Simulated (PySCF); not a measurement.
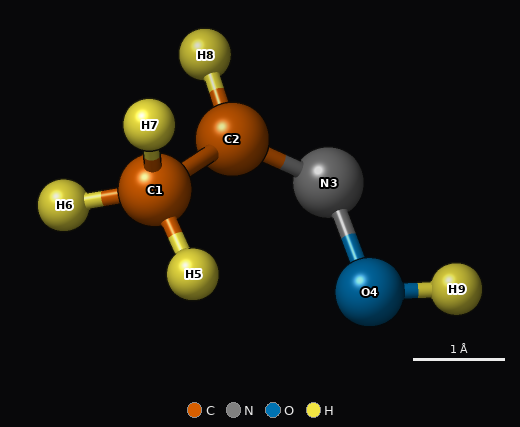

Figure 1. The starting structure (ball-and-stick view, seen at a tilt; atoms are numbered from 1 in the order of the input). Bond lengths as drawn: C–C 1.49 Å, C–H 1.08 to 1.09 Å, C–N 1.26 Å, H–O 0.97 Å and N–O 1.40 Å.

# Geometry relaxation, with input and output: C₂H₅NO

C₂H₅NO (Acetaldoxime), computed with PBE0-D3(BJ)/def2-SVP geometry optimisation from a GFN2-xTB Hessian, gas phase (PySCF 2.14.0).

**Input**
```
{"job": {"kind": "geom", "xc": "PBE0", "basis": "def2-SVP", "d3": "d3bj", "grid": 1, "maxiter": 40}, "charge": 0, "multiplicity": 1}
C     -1.022331    -0.438884     0.188927
C     -0.167249     0.731533    -0.154459
N      1.086209     0.778213    -0.277026
O      1.787848    -0.411980    -0.067846
H     -0.407816    -1.322527     0.338749
H     -1.734370    -0.621682    -0.614796
H     -1.586166    -0.227868     1.096602
H     -0.653922     1.682350    -0.328283
H      2.655009    -0.117594     0.241231
```

The first line tells a small driver script what to run in PySCF; the rest is the geometry in Å.

Launch command:
```bash
OMP_NUM_THREADS=1 python <driver script> task.json out
```

**Output**
```
step      E/eV     max force
  0     -5680.06571   1.7691
  1     -5680.14279   1.5093
  2     -5680.12779   0.9159
  3     -5680.17669   0.3013
  4     -5680.18415   0.4911
  5     -5680.18838   0.2859
  6     -5680.19113   0.0780
  7     -5680.19116   0.2240
  8     -5680.19165   0.0195
```

**Trajectory as extended XYZ (Å, eV, eV/Å), 9 frames, from step=0 to step=8**
```
9
Properties=species:S:1:pos:R:3:forces:R:3 step=0 energy=-5680.06571
C    -1.0223   -0.4389    0.1889    0.4450   0.2180  -0.1160
C    -0.1672    0.7315   -0.1545   -0.4570  -0.9680   0.1030
N     1.0862    0.7782   -0.2770    1.7460   0.2070   0.1960
O     1.7878   -0.4120   -0.0678   -0.9330   0.2660   0.1600
H    -0.4078   -1.3225    0.3387    0.1550  -0.3290   0.0700
H    -1.7344   -0.6217   -0.6148   -0.3210  -0.1210  -0.2580
H    -1.5862   -0.2279    1.0966   -0.2800   0.0440   0.3290
H    -0.6539    1.6824   -0.3283   -0.1910   0.5270  -0.1480
H     2.6550   -0.1176    0.2412   -0.1630   0.1570  -0.3360
9
Properties=species:S:1:pos:R:3:forces:R:3 step=1 energy=-5680.14279
C    -1.0191   -0.4378    0.1867    0.1770   0.0780  -0.0410
C    -0.1682    0.7407   -0.1343   -0.1690  -0.4290   0.0740
N     1.0962    0.7900   -0.2153    0.7860  -0.0210   0.0620
O     1.7430   -0.4134    0.0115    0.9370   0.7100   0.1860
H    -0.3991   -1.3134    0.3915    0.0420  -0.1530   0.0340
H    -1.6909   -0.6561   -0.6526   -0.1280  -0.0700  -0.0950
H    -1.6448   -0.2205    1.0614   -0.1190   0.0030   0.1050
H    -0.6533    1.6972   -0.3229   -0.0920   0.2770  -0.0740
H     2.6934   -0.1352    0.0973   -1.4350  -0.3940  -0.2520
9
Properties=species:S:1:pos:R:3:forces:R:3 step=2 energy=-5680.12779
C    -0.9753   -0.4360    0.1871   -0.4500  -0.3140   0.0850
C    -0.1609    0.7687   -0.1269    0.2410   0.6310  -0.0420
N     1.1167    0.8413   -0.2083   -0.7360  -0.5450  -0.0080
O     1.6745   -0.4127   -0.0768   -0.2880   0.0240   0.0740
H    -0.3326   -1.2926    0.4729   -0.2520   0.3410  -0.1200
H    -1.6092   -0.7377   -0.6811    0.2810   0.1280   0.3260
H    -1.6780   -0.2023    1.0238    0.3020  -0.1130  -0.3800
H    -0.6625    1.7416   -0.2769    0.0900  -0.2500   0.0730
H     2.5846   -0.2188    0.1093    0.8110   0.0980  -0.0090
9
Properties=species:S:1:pos:R:3:forces:R:3 step=3 energy=-5680.17669
C    -1.0060   -0.4411    0.1788    0.1070   0.0870  -0.0430
C    -0.1626    0.7424   -0.1509    0.0980   0.0560  -0.0230
N     1.1110    0.8051   -0.2058   -0.1700   0.0140  -0.0100
O     1.7262   -0.3981    0.0259    0.2230   0.0730   0.1890
H    -0.3947   -1.3304    0.3472    0.0890  -0.1100   0.0130
H    -1.7258   -0.6455   -0.6235   -0.0880  -0.0200  -0.1290
H    -1.5918   -0.2366    1.0845   -0.0960   0.0260   0.1240
H    -0.6534    1.7024   -0.3584    0.0220  -0.0290   0.0200
H     2.6543   -0.1466    0.1252   -0.1840  -0.0970  -0.1400
9
Properties=species:S:1:pos:R:3:forces:R:3 step=4 energy=-5680.18415
C    -1.0042   -0.4387    0.1849   -0.1120  -0.0730   0.0500
C    -0.1615    0.7506   -0.1283    0.0020   0.0910  -0.0010
N     1.1110    0.8088   -0.1931   -0.1420   0.0410  -0.0300
O     1.7173   -0.3982    0.0221    0.4720   0.0130   0.1350
H    -0.3838   -1.3151    0.4216   -0.0660   0.0940  -0.0350
H    -1.6666   -0.6863   -0.6653    0.0900   0.0300   0.0820
H    -1.6645   -0.2192    1.0461    0.1030  -0.0320  -0.1360
H    -0.6489    1.7162   -0.3190    0.0090  -0.0540   0.0200
H     2.6584   -0.1665    0.0540   -0.3550  -0.1090  -0.0840
9
Properties=species:S:1:pos:R:3:forces:R:3 step=5 energy=-5680.18838
C    -1.0036   -0.4400    0.1779   -0.0530  -0.0230  -0.0050
C    -0.1620    0.7462   -0.1482    0.0600   0.0520  -0.0010
N     1.1118    0.8060   -0.1907   -0.1960  -0.0250   0.0050
O     1.7191   -0.3930    0.0824    0.2480   0.1370   0.0380
H    -0.3890   -1.3329    0.3463   -0.0030   0.0330  -0.0120
H    -1.7233   -0.6446   -0.6323    0.0390   0.0210   0.0110
H    -1.5991   -0.2425    1.0850    0.0070  -0.0010  -0.0130
H    -0.6509    1.7050   -0.3686    0.0230  -0.0580   0.0050
H     2.6541   -0.1526    0.0714   -0.1250  -0.1350  -0.0270
9
Properties=species:S:1:pos:R:3:forces:R:3 step=6 energy=-5680.19113
C    -1.0069   -0.4403    0.1799   -0.0030  -0.0040  -0.0070
C    -0.1626    0.7451   -0.1425   -0.0250  -0.0180   0.0130
N     1.1091    0.8078   -0.1843    0.0600  -0.0310  -0.0060
O     1.7265   -0.3859    0.0956   -0.0530   0.0520   0.0240
H    -0.3913   -1.3313    0.3522   -0.0080   0.0110  -0.0060
H    -1.7165   -0.6422   -0.6391    0.0150   0.0010   0.0120
H    -1.6096   -0.2421    1.0817    0.0010  -0.0080  -0.0120
H    -0.6521    1.7001   -0.3703    0.0030  -0.0020   0.0040
H     2.6606   -0.1596    0.0498    0.0090  -0.0010  -0.0230
9
Properties=species:S:1:pos:R:3:forces:R:3 step=7 energy=-5680.19116
C    -1.0071   -0.4400    0.1813    0.0080   0.0090   0.0010
C    -0.1627    0.7461   -0.1372   -0.0250  -0.0020   0.0030
N     1.1092    0.8088   -0.1789    0.0190  -0.0040  -0.0070
O     1.7243   -0.3818    0.1108    0.2160   0.0550  -0.0220
H    -0.3908   -1.3285    0.3606   -0.0020  -0.0040   0.0000
H    -1.7060   -0.6448   -0.6454   -0.0020  -0.0040   0.0010
H    -1.6205   -0.2426    1.0756   -0.0010  -0.0050  -0.0040
H    -0.6518    1.6998   -0.3691   -0.0040   0.0070   0.0020
H     2.6625   -0.1655    0.0253   -0.2100  -0.0520   0.0260
9
Properties=species:S:1:pos:R:3:forces:R:3 step=8 energy=-5680.19165
C    -1.0063   -0.4397    0.1816   -0.0050  -0.0020   0.0070
C    -0.1625    0.7464   -0.1376   -0.0170  -0.0040   0.0000
N     1.1094    0.8084   -0.1823    0.0170   0.0090   0.0030
O     1.7244   -0.3823    0.1050    0.0060  -0.0110   0.0060
H    -0.3897   -1.3281    0.3617   -0.0040   0.0020   0.0000
H    -1.7050   -0.6460   -0.6452    0.0030  -0.0020   0.0030
H    -1.6209   -0.2425    1.0755    0.0070  -0.0040  -0.0110
H    -0.6513    1.7008   -0.3667   -0.0080   0.0100  -0.0030
H     2.6591   -0.1655    0.0312    0.0020   0.0020  -0.0050
```

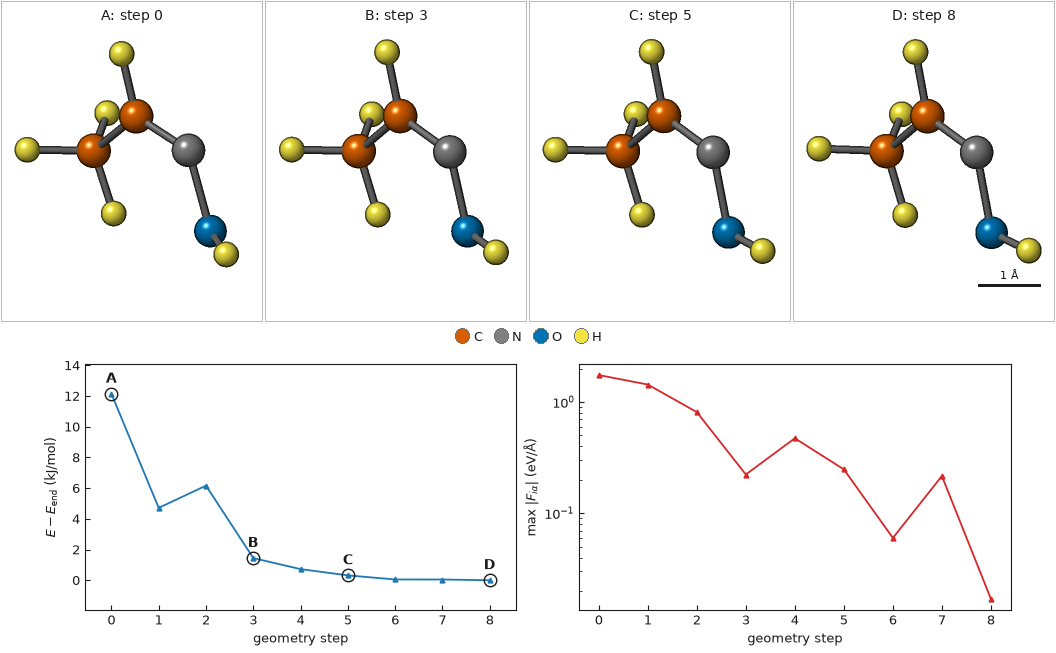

Figure 2. Frames of the relaxation (ball-and-stick view, seen at a tilt) above the curves, on which the letters mark them (steps are counted from 0).

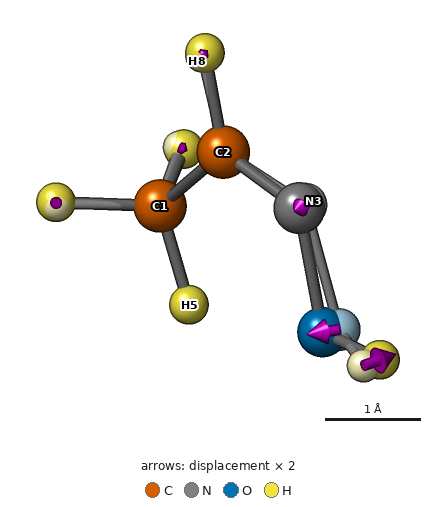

Figure 3. Start (faint) and end (solid) with the displacements as pink arrows, magnified 2 times (ball-and-stick view, seen at a tilt). The two geometries are laid on each other by the best rigid fit. The largest move after the best rigid fit is that of H9, 0.22 Å. By element the largest moves are H 0.22 Å, O 0.19 Å, N 0.10 Å, C 0.02 Å. Among the contacts that change: N3–O4 1.397 → 1.371 Å, C2–H8 1.082 → 1.096 Å, C2–N3 1.260 → 1.274 Å, C1–H5 1.087 → 1.096 Å. Among the angles that change: C2–N3–O4 117.0° → 113.5°. After 8 geometry steps the energy has fallen by 12.2 kJ/mol. Largest force component: 1.7 eV/Å at the start, 0.017 eV/Å at the end. (Atoms are counted from 1 in the order of the input.)

**Key numbers**

| quantity | value |
| --- | --- |
| outcome | converged |
| total energy | −208.743195 hartree |
| hardware | 1 CPU thread, shared host |
| wall time | 17 s |
| peak memory | 0.33 GiB |

Hardware: one thread of Arm Neoverse V1. The machine was shared with other jobs.
